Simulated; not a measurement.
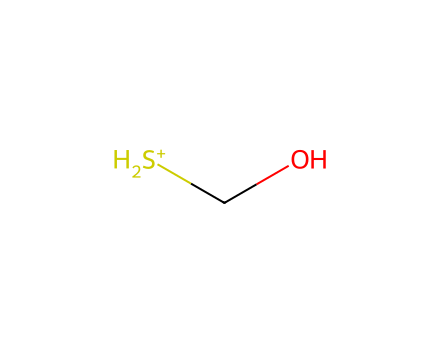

Source: calculation with the program.

Skeletal drawing of a molecule. The species has charge +1 and is a spin singlet.

Question: Transcribe the drawing into SMILES.

Answer: OC[SH2+]

Question: Give the formula, hydrogens included.

Answer: CH5OS, charge +1.

Question: An optimisation with PBE0-D4/def2-TZVP gave a structure of which point group?

Answer: C1.

The PBE0-D4/def2-TZVP relaxation behind this (8 atoms in its input) took 41 s on 2 threads of Intel Xeon Platinum 8259CL. The host was shared with other jobs. The program was a development build.
